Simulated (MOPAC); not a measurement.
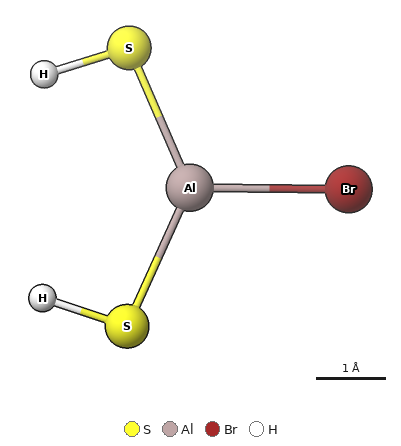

**Figure 1.** The input geometry (ball-and-stick view, seen on its broad side). Sticks mark near contacts. Bond lengths as drawn: Al–Br 2.31 Å, Al–S 2.22 Å and H–S 1.30 Å.

Frequency calculation of AlH₂S₂Br

AlH₂S₂Br, SMILES [SH][Al]([SH])[Br], computed with PM3, closed shell (MOPAC 23.2.5).

The geometry was optimised with PM3.

## The input (mol.mop)
```
PM3 THERMO(298,398,100) FORCE AUX(PRECISION=9) THREADS=1
AlBrH2S2 charge 0

S     -0.461579 +1     1.355938 +1    -1.463633 +1
Al     0.028591 +1    -0.519397 +1    -0.380427 +1
S      0.463322 +1    -0.946235 +1     1.754976 +1
Br     0.100766 +1    -2.387239 +1    -1.737351 +1
H     -0.408993 +1     2.127304 +1    -0.424158 +1
H      0.334202 +1     0.276360 +1     2.163599 +1
```

Hardware: 1 thread of Intel Xeon (Granite Rapids), 192 GiB of memory available, shared host.

Run as:
```bash
mopac mol.mop
```

## What the program printed
```
MOPAC v23.2.5
PM3 CALCULATION RESULTS

 *  PM3        - The PM3 Hamiltonian to be used
 *  FORCE      - FORCE CALCULATION SPECIFIED
 *  THREADS=1  - MULTI-THREADING NOT USED
 *  AUX        - OUTPUT AUXILIARY INFORMATION
 *  THERMO     - THERMODYNAMIC QUANTITIES TO BE CALCULATED
PM3 THERMO(298,398,100) FORCE AUX(PRECISION=9) THREADS=1
 AlBrH2S2 charge 0

   ATOM   CHEMICAL          X               Y               Z
  NUMBER   SYMBOL      (ANGSTROMS)     (ANGSTROMS)     (ANGSTROMS)

     1       S         -0.46157900  *   1.35593800  *  -1.46363300  *
     2      Al          0.02859100  *  -0.51939700  *  -0.38042700  *
     3       S          0.46332200  *  -0.94623500  *   1.75497600  *
     4      Br          0.10076600  *  -2.38723900  *  -1.73735100  *
     5       H         -0.40899300  *   2.12730400  *  -0.42415800  *
     6       H          0.33420200  *   0.27636000  *   2.16359900  *

          CARTESIAN COORDINATES

    NO.       ATOM           X           Y           Z

     1         S         -0.4616      1.3559     -1.4636
     2        Al          0.0286     -0.5194     -0.3804
     3         S          0.4633     -0.9462      1.7550
     4        Br          0.1008     -2.3872     -1.7374
     5         H         -0.4090      2.1273     -0.4242
     6         H          0.3342      0.2764      2.1636

           Empirical Formula: H2 S2 Al Br  =     6 atoms

      MOLECULAR POINT GROUP   :   C2v

      RHF CALCULATION, NO. OF DOUBLY OCCUPIED LEVELS = 12

          HEAT OF FORMATION =     -36.654357 KCALS/MOLE

          CARTESIAN COORDINATE DERIVATIVES

   NUMBER  ATOM         X            Y            Z

     1       S      0.002729     0.003526     0.000787
     2      Al     -0.001419    -0.004379     0.007352
     3       S      0.004965    -0.001952    -0.001325
     4      Br     -0.002307     0.001161    -0.003376
     5       H      0.002670    -0.002602    -0.003032
     6       H     -0.006638     0.004246    -0.000405

 DIPOLE           X         Y         Z       TOTAL
 POINT-CHG.    -1.576     3.574     0.001     3.906
 HYBRID        -0.765     1.736     0.000     1.897
 SUM           -2.341     5.311     0.002     5.804

          GRADIENT NORM =   0.01515

          MOLECULAR WEIGHT =  173.02

          ROTATIONAL CONSTANTS IN CM(-1)

          A =    0.06240950   B =    0.04218133   C =    0.02516966

           PRINCIPAL MOMENTS OF INERTIA IN UNITS OF 10**(-40)*GRAM-CM**2

          A =      448.5335   B =      663.6290   C =     1112.1625

          ORIENTATION OF MOLECULE IN FORCE CALCULATION

    NO.       ATOM         X         Y         Z

     1          S      -2.5068    0.6497    0.0003
     2         Al      -0.2863    0.6497    0.0003
     3          S       1.2118    2.2888    0.0003
     4         Br       0.6452   -1.4639   -0.0004
     5          H      -2.6396    1.9384    0.0002
     6          H       0.3501    3.2562    0.0006

    FIRST DERIVATIVES WILL BE USED IN THE CALCULATION OF SECOND DERIVATIVES

          ESTIMATED TIME TO COMPLETE CALCULATION =        0.14 SECONDS

    FOR POINT-GROUP C2v  THERE ARE   4 UNIQUE SYMMETRY FUNCTIONS.

 STEP:   1 TIME =     0.00 SECS, INTEGRAL =      0.00 TIME LEFT: 172800.00
 STEP:   2 TIME =     0.00 SECS, INTEGRAL =      0.00 TIME LEFT: 172800.00
 STEP:   3 TIME =     0.00 SECS, INTEGRAL =      0.00 TIME LEFT: 172800.00
 STEP:   4 TIME =     0.00 SECS, INTEGRAL =      0.01 TIME LEFT: 172799.99
 STEP:   5 TIME =     0.00 SECS, INTEGRAL =      0.01 TIME LEFT: 172799.99
 STEP:   6 TIME =     0.00 SECS, INTEGRAL =      0.01 TIME LEFT: 172799.99
 STEP:   7                       INTEGRAL =      0.01 TIME LEFT: 172799.99
 STEP:   8                       INTEGRAL =      0.01 TIME LEFT: 172799.99
 STEP:   9                       INTEGRAL =      0.01 TIME LEFT: 172799.99
 STEP:  10 TIME =     0.00 SECS, INTEGRAL =      0.01 TIME LEFT: 172799.99
 STEP:  11 TIME =     0.00 SECS, INTEGRAL =      0.01 TIME LEFT: 172799.99
 STEP:  12 TIME =     0.00 SECS, INTEGRAL =      0.02 TIME LEFT: 172799.98
 STEP:  13 TIME =     0.00 SECS, INTEGRAL =      0.02 TIME LEFT: 172799.98
 STEP:  14 TIME =     0.00 SECS, INTEGRAL =      0.02 TIME LEFT: 172799.98
 STEP:  15 TIME =     0.00 SECS, INTEGRAL =      0.02 TIME LEFT: 172799.98
 STEP:  16                       INTEGRAL =      0.02 TIME LEFT: 172799.98
 STEP:  17                       INTEGRAL =      0.02 TIME LEFT: 172799.98
 STEP:  18                       INTEGRAL =      0.02 TIME LEFT: 172799.98

(To convert to Hartree/Bohr^2, multiply by (10^(-21) x N x a0^2)/(4.184 x 627.51) =  0.0642)

           FORCE MATRIX IN MILLIDYNES/ANGSTROM

                  S  1      Al  2       S  3      Br  4       H  5       H  6
 ------------------------------------------------------------------------------
     S    1   2.019203
    Al    2   0.228293   1.379848
     S    3   0.283356   0.228803   2.019203
    Br    4   0.093800   0.663893   0.093700   0.775905
     H    5   1.775143   0.298973   0.039076   0.032856   1.863371
     H    6   0.038975   0.299277   1.775106   0.032427   0.012878   1.863371

          HEAT OF FORMATION =     -36.654357 KCALS/MOLE

          ZERO POINT ENERGY       9.375 KCAL/MOL

           NORMAL COORDINATE ANALYSIS (Total motion = 1 Angstrom)

   Root No.       1         2         3         4         5         6         7         8

                 1 B2      1 A1      1 B1      2 A1      2 B2      3 A1      1 A2      2 B1

                  84.2      85.0     135.2     186.6     194.6     254.7     281.4     302.7

   x  S    1    0.1635    0.0025   -0.0000    0.2250   -0.1930    0.0750   -0.0000   -0.0000
   y  S    1   -0.1422    0.1594    0.0000    0.0290   -0.0233    0.0073    0.0000    0.0000
   z  S    1   -0.0000    0.0000   -0.1687   -0.0000   -0.0000    0.0000   -0.0123   -0.0178
   x Al    2    0.1139    0.0308    0.0000    0.0248    0.4492   -0.1219   -0.0000   -0.0000
   y Al    2    0.0502   -0.0699   -0.0001   -0.0563    0.1979    0.2767   -0.0000    0.0000
   z Al    2    0.0000   -0.0000    0.5600   -0.0000    0.0000    0.0001    0.0000   -0.0096
   x  S    3    0.0054   -0.1193   -0.0000   -0.1733   -0.1475   -0.0560    0.0000   -0.0000
   y  S    3    0.2166    0.1058    0.0000   -0.1465   -0.1266   -0.0505   -0.0000    0.0000
   z  S    3    0.0000    0.0000   -0.1687   -0.0000    0.0000    0.0000    0.0123   -0.0178
   x Br    4   -0.1044    0.0374   -0.0000   -0.0297   -0.0161    0.0342    0.0000    0.0000
   y Br    4   -0.0460   -0.0849    0.0000    0.0673   -0.0071   -0.0777    0.0000   -0.0000
   z Br    4   -0.0000   -0.0000   -0.0531    0.0000   -0.0000   -0.0000   -0.0000    0.0055
   x  H    5   -0.0138    0.1820   -0.0000    0.2030    0.0505   -0.2298    0.0000    0.0000
   y  H    5   -0.1635    0.1800    0.0000    0.0330   -0.0094   -0.0228   -0.0001   -0.0001
   z  H    5   -0.0000    0.0000   -0.0248   -0.0000   -0.0000    0.0000    0.4877    0.4747
   x  H    6   -0.1299   -0.2557   -0.0000   -0.1612    0.0271    0.1719   -0.0000    0.0000
   y  H    6    0.1001   -0.0128    0.0000   -0.1275    0.0436    0.1542    0.0001   -0.0001
   z  H    6    0.0000    0.0000   -0.0248   -0.0000    0.0000    0.0000   -0.4877    0.4747

   Root No.       9        10        11        12

                 3 B2      4 A1      4 B2      5 A1

                 708.2     755.9    1783.9    1785.3

   x  S    1   -0.0049   -0.0079    0.0017    0.0017
   y  S    1   -0.0122   -0.0130   -0.0145   -0.0144
   z  S    1   -0.0000    0.0000   -0.0000   -0.0000
   x Al    2   -0.0088   -0.0128    0.0012    0.0009
   y Al    2   -0.0039    0.0290    0.0005   -0.0020
   z Al    2    0.0000    0.0000   -0.0000   -0.0000
   x  S    3   -0.0123    0.0150   -0.0095    0.0095
   y  S    3    0.0046   -0.0030    0.0111   -0.0110
   z  S    3    0.0000   -0.0000    0.0000   -0.0000
   x Br    4   -0.0008    0.0002   -0.0000   -0.0000
   y Br    4   -0.0004   -0.0005   -0.0000    0.0000
   z Br    4   -0.0000   -0.0000    0.0000    0.0000
   x  H    5    0.4766    0.4633   -0.0800   -0.0824
   y  H    5    0.0689    0.0703    0.4781    0.4773
   z  H    5   -0.0000   -0.0000    0.0001    0.0001
   x  H    6    0.3725   -0.3646    0.2988   -0.2966
   y  H    6    0.3052   -0.2945   -0.3817    0.3829
   z  H    6    0.0000   -0.0000   -0.0001    0.0001

           MASS-WEIGHTED COORDINATE ANALYSIS (NORMAL COORDINATES)

   Root No.       1         2         3         4         5         6         7         8

                 1 B2      1 A1      1 B1      2 A1      2 B2      3 A1      1 A2      2 B1

                  84.2      85.0     135.2     186.6     194.6     254.7     281.4     302.7

   x  S    1    0.4353    0.0087   -0.0000    0.6435   -0.3651    0.2267   -0.0000   -0.0000
   y  S    1   -0.3787    0.5590    0.0001    0.0831   -0.0442    0.0219    0.0000    0.0000
   z  S    1   -0.0001    0.0001   -0.2947   -0.0000   -0.0000    0.0000   -0.0998   -0.1452
   x Al    2    0.2781    0.0991    0.0001    0.0650    0.7798   -0.3377   -0.0000   -0.0000
   y Al    2    0.1225   -0.2249   -0.0002   -0.1476    0.3435    0.7666   -0.0000    0.0000
   z Al    2    0.0000   -0.0001    0.8971   -0.0000    0.0000    0.0002    0.0000   -0.0720
   x  S    3    0.0144   -0.4183   -0.0000   -0.4955   -0.2790   -0.1691    0.0000   -0.0000
   y  S    3    0.5767    0.3709    0.0001   -0.4189   -0.2396   -0.1525   -0.0000    0.0000
   z  S    3    0.0001    0.0001   -0.2946   -0.0000    0.0000    0.0000    0.0998   -0.1452
   x Br    4   -0.4388    0.2071   -0.0000   -0.1340   -0.0480    0.1633    0.0000    0.0000
   y Br    4   -0.1933   -0.4700    0.0000    0.3039   -0.0212   -0.3707    0.0000   -0.0000
   z Br    4   -0.0000   -0.0001   -0.1463    0.0001   -0.0000   -0.0001   -0.0000    0.0712
   x  H    5   -0.0065    0.1132   -0.0000    0.1029    0.0169   -0.1231    0.0001    0.0001
   y  H    5   -0.0772    0.1119    0.0000    0.0167   -0.0032   -0.0122   -0.0001   -0.0001
   z  H    5   -0.0000    0.0000   -0.0077   -0.0000   -0.0000    0.0000    0.7000    0.6883
   x  H    6   -0.0613   -0.1590   -0.0000   -0.0817    0.0091    0.0921   -0.0001    0.0001
   y  H    6    0.0473   -0.0080    0.0000   -0.0647    0.0146    0.0826    0.0001   -0.0001
   z  H    6    0.0000    0.0000   -0.0077   -0.0000    0.0000    0.0000   -0.7000    0.6883

   Root No.       9        10        11        12

                 3 B2      4 A1      4 B2      5 A1

                 708.2     755.9    1783.9    1785.3

   x  S    1   -0.0400   -0.0643    0.0142    0.0141
   y  S    1   -0.0995   -0.1060   -0.1177   -0.1171
   z  S    1   -0.0000    0.0000   -0.0000   -0.0000
   x Al    2   -0.0659   -0.0952    0.0088    0.0065
   y Al    2   -0.0290    0.2160    0.0039   -0.0148
   z Al    2    0.0000    0.0001   -0.0000   -0.0000
   x  S    3   -0.1004    0.1217   -0.0773    0.0769
   y  S    3    0.0377   -0.0241    0.0899   -0.0894
   z  S    3    0.0000   -0.0000    0.0000   -0.0000
   x Br    4   -0.0109    0.0030   -0.0004   -0.0002
   y Br    4   -0.0048   -0.0068   -0.0002    0.0004
   z Br    4   -0.0000   -0.0000    0.0000    0.0000
   x  H    5    0.6899    0.6682   -0.1150   -0.1186
   y  H    5    0.0997    0.1013    0.6875    0.6869
   z  H    5   -0.0000   -0.0000    0.0001    0.0001
   x  H    6    0.5392   -0.5258    0.4297   -0.4269
   y  H    6    0.4417   -0.4246   -0.5489    0.5511
   z  H    6    0.0000   -0.0000   -0.0001    0.0001

          DESCRIPTION OF VIBRATIONS

 VIBRATION          1    1B2         ATOM PAIR     ENERGY CONTRIBUTION    RADIAL
 FREQUENCY            84.25         S 1 -- Al2         +38.5% (176.7%)      9.0%
 TRANSITION DIPOLE   0.2814         Al2 -- S 3         +38.5% (176.7%)      9.0%
 TRAVEL (Ang.)       0.2631         S 1 -- H 5          +8.1% ( 80.9%)     41.6%
 REDUCED MASS       11.5589         S 3 -- H 6          +8.1% ( 80.9%)     41.6%
 EFFECTIVE MASS    147.5245
 FORCE CONSTANT      0.0483

 VIBRATION          2    1A1         ATOM PAIR     ENERGY CONTRIBUTION    RADIAL
 FREQUENCY            84.99         Al2 -- S 3         +45.5% (233.1%)      1.3%
 TRANSITION DIPOLE   0.6471         S 1 -- Al2         +45.5% (233.1%)      1.3%
 TRAVEL (Ang.)       0.2579         Al2 -- Br4          +3.6% ( 65.3%)    100.0%
 REDUCED MASS       11.9249         S 3 -- H 6          +2.7% ( 56.7%)     98.4%
 EFFECTIVE MASS    251.7688
 FORCE CONSTANT      0.0507

 VIBRATION          3    1B1         ATOM PAIR     ENERGY CONTRIBUTION    RADIAL
 FREQUENCY           135.16         S 1 -- Al2         +34.1% ( 89.5%)      0.0%
 TRANSITION DIPOLE   2.3077         Al2 -- S 3         +34.1% ( 89.5%)      0.0%
 TRAVEL (Ang.)       0.1665         Al2 -- Br4         +30.3% ( 84.3%)      0.0%
 REDUCED MASS       17.9976         S 1 -- H 5          +0.7% ( 13.0%)      0.0%
 EFFECTIVE MASS     28.6939
 FORCE CONSTANT      0.1937

 VIBRATION          4    2A1         ATOM PAIR     ENERGY CONTRIBUTION    RADIAL
 FREQUENCY           186.61         S 1 -- Al2         +25.2% ( 64.9%)     86.3%
 TRANSITION DIPOLE   0.0677         Al2 -- S 3         +25.2% ( 64.9%)     86.3%
 TRAVEL (Ang.)       0.1710         S 1 -- H 5         +19.3% ( 56.9%)      0.0%
 REDUCED MASS       12.3542         S 3 -- H 6         +19.3% ( 56.9%)      0.0%
 EFFECTIVE MASS     42.0169         Al2 -- Br4         +11.1% ( 43.0%)    100.0%
 FORCE CONSTANT      0.2535

 VIBRATION          5    2B2         ATOM PAIR     ENERGY CONTRIBUTION    RADIAL
 FREQUENCY           194.60         Al2 -- S 3         +33.3% ( 92.2%)     89.7%
 TRANSITION DIPOLE   4.3974         S 1 -- Al2         +33.3% ( 92.2%)     89.7%
 TRAVEL (Ang.)       0.1500         Al2 -- Br4         +23.6% ( 77.5%)      0.0%
 REDUCED MASS       15.3994         S 3 -- H 6          +4.9% ( 35.3%)      0.0%
 EFFECTIVE MASS     28.5719
 FORCE CONSTANT      0.3436

 VIBRATION          6    3A1         ATOM PAIR     ENERGY CONTRIBUTION    RADIAL
 FREQUENCY           254.72         Al2 -- Br4         +35.2% (107.4%)    100.0%
 TRANSITION DIPOLE   1.8956         S 1 -- Al2         +26.7% ( 93.5%)     36.5%
 TRAVEL (Ang.)       0.1302         Al2 -- S 3         +26.7% ( 93.5%)     36.5%
 REDUCED MASS       15.6069         S 3 -- H 6          +5.7% ( 43.1%)      0.0%
 EFFECTIVE MASS     37.3371
 FORCE CONSTANT      0.5966

 VIBRATION          7    1A2         ATOM PAIR     ENERGY CONTRIBUTION    RADIAL
 FREQUENCY           281.35         S 1 -- H 5         +49.9% ( 73.2%)      0.0%
 TRANSITION DIPOLE   0.0000         S 3 -- H 6         +49.9% ( 73.2%)      0.0%
 TRAVEL (Ang.)       0.6991
 REDUCED MASS        0.4904
 EFFECTIVE MASS      1.2019
 FORCE CONSTANT      0.0229

 VIBRATION          8    2B1         ATOM PAIR     ENERGY CONTRIBUTION    RADIAL
 FREQUENCY           302.66         S 1 -- H 5         +49.8% ( 67.7%)      0.0%
 TRANSITION DIPOLE   0.5876         S 3 -- H 6         +49.8% ( 67.7%)      0.0%
 TRAVEL (Ang.)       0.6786         Al2 -- Br4          +0.1% (  3.5%)      0.0%
 REDUCED MASS        0.4838         S 1 -- Al2          +0.1% (  3.1%)      0.0%
 EFFECTIVE MASS      1.5880
 FORCE CONSTANT      0.0261

 VIBRATION          9    3B2         ATOM PAIR     ENERGY CONTRIBUTION    RADIAL
 FREQUENCY           708.17         S 1 -- H 5         +49.8% ( 71.8%)      2.7%
 TRANSITION DIPOLE   0.0993         S 3 -- H 6         +49.8% ( 71.8%)      2.7%
 TRAVEL (Ang.)       0.4431         S 1 -- Al2          +0.2% (  4.7%)     11.9%
 REDUCED MASS        0.4850         Al2 -- S 3          +0.2% (  4.7%)     11.9%
 EFFECTIVE MASS      1.3511
 FORCE CONSTANT      0.1433

 VIBRATION         10    4A1         ATOM PAIR     ENERGY CONTRIBUTION    RADIAL
 FREQUENCY           755.89         S 3 -- H 6         +48.4% ( 65.6%)      3.0%
 TRANSITION DIPOLE   0.4168         S 1 -- H 5         +48.4% ( 65.6%)      3.0%
 TRAVEL (Ang.)       0.4144         Al2 -- S 3          +1.2% ( 10.3%)      0.9%
 REDUCED MASS        0.5195         S 1 -- Al2          +1.2% ( 10.3%)      0.9%
 EFFECTIVE MASS      2.0420
 FORCE CONSTANT      0.1749

 VIBRATION         11    4B2         ATOM PAIR     ENERGY CONTRIBUTION    RADIAL
 FREQUENCY          1783.92         S 3 -- H 6         +50.0% ( 70.7%)     99.7%
 TRANSITION DIPOLE   0.3177         S 1 -- H 5         +50.0% ( 70.7%)     99.7%
 TRAVEL (Ang.)       0.2781
 REDUCED MASS        0.4886
 EFFECTIVE MASS      1.2911
 FORCE CONSTANT      0.9161

 VIBRATION         12    5A1         ATOM PAIR     ENERGY CONTRIBUTION    RADIAL
 FREQUENCY          1785.34         S 1 -- H 5         +50.0% ( 70.7%)     99.6%
 TRANSITION DIPOLE   0.6524         S 3 -- H 6         +50.0% ( 70.7%)     99.6%
 TRAVEL (Ang.)       0.2781
 REDUCED MASS        0.4885
 EFFECTIVE MASS      1.2898
 FORCE CONSTANT      0.9173

      SYMMETRY NUMBER FOR POINT-GROUP C2v =  2

          SYSTEM IS A GROUND STATE

 AlBrH2S2 charge 0

          MOLECULE IS NOT LINEAR

          THERE ARE 12 GENUINE VIBRATIONS IN THIS SYSTEM
          THIS THERMODYNAMICS CALCULATION IS LIMITED TO
          MOLECULES WHICH HAVE NO INTERNAL ROTATIONS

                    CALCULATED THERMODYNAMIC PROPERTIES
                                          *
   TEMP. (K)   PARTITION FUNCTION   H.O.F.    ENTHALPY  HEAT CAPACITY ENTROPY
                                   KCAL/MOL   CAL/MOLE    CAL/K/MOL  CAL/K/MOL

 298.00  VIB.     0.1348D+03                  3069.1874    16.2658    20.0446
         ROT.     0.3245D+06                   888.2803     2.9808    28.1987
         INT.     0.4376D+08                  3957.4677    19.2467    48.2433
         TRA.     0.2200D+28                  1480.4672     4.9680    41.3500
         TOT.                      -36.654    5437.9349    24.2147    89.5933

 298.00  VIB.     0.1348D+03                  3069.1874    16.2658    20.0446
         ROT.     0.3245D+06                   888.2803     2.9808    28.1987
         INT.     0.4376D+08                  3957.4677    19.2467    48.2433
         TRA.     0.2200D+28                  1480.4672     4.9680    41.3500
         TOT.                      -36.654    5437.9349    24.2147    89.5933

 398.00  VIB.     0.6840D+03                  4773.8567    17.7384    24.9670
         ROT.     0.5009D+06                  1186.3609     2.9808    29.0612
         INT.     0.3426D+09                  5960.2177    20.7192    54.0282
         TRA.     0.3396D+28                  1977.2682     4.9680    42.7875
         TOT.                      -34.155    7937.4859    25.6872    96.8157

   *: NOTE: HEATS OF FORMATION ARE RELATIVE TO THE
            ELEMENTS IN THEIR STANDARD STATE AT 298K
              (=  Standard Enthalpy of Formation).

            Hvib:  Zero-point energy is not included.
                   frequencies of less than zero cm-1 are not included.
            Hrot = (3/2)RT
            Htra = (3/2)RT + pV = (5/2)RT

            Heat capacity is Cp, not Cv

           FORCE CONSTANT IN CARTESIAN COORDINATES (Millidynes/A)

    ATOM   CHEMICAL       X               Y               Z
   NUMBER   SYMBOL  FORCE CONSTANT  FORCE CONSTANT  FORCE CONSTANT

      1       S        0.539914        1.942225        0.080670
      2      Al        0.618814        1.139159        0.241368
      3       S        1.246563        1.235576        0.080670
      4      Br        0.196874        0.661276        0.040217
      5       H        0.345689        1.793005        0.048837
      6       H        0.874710        1.263983        0.048837

 *                    *
 * JOB ENDED NORMALLY *
 *                    *

 TOTAL JOB TIME:             0.03 SECONDS

 == MOPAC DONE ==
```

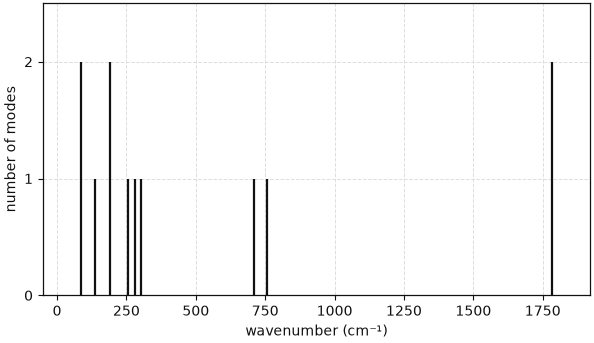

**Figure 2.** Harmonic vibrational wavenumbers from the force constants; neighbouring modes closer than 8 cm⁻¹ are counted in one stick. 12 modes from 84 to 1785 cm⁻¹, none imaginary.

## Results in brief

| quantity | value |
| --- | --- |
| outcome | converged |
| heat of formation | −36.65 kcal/mol |
| basis functions | 18 |
| zero-point energy | 0.014939 hartree |
| wavenumbers, lowest and highest | 84 and 1785 cm⁻¹ |
| peak memory | 0.07 GiB |

## Remarks

MOPAC's energies along a path are heats of formation.
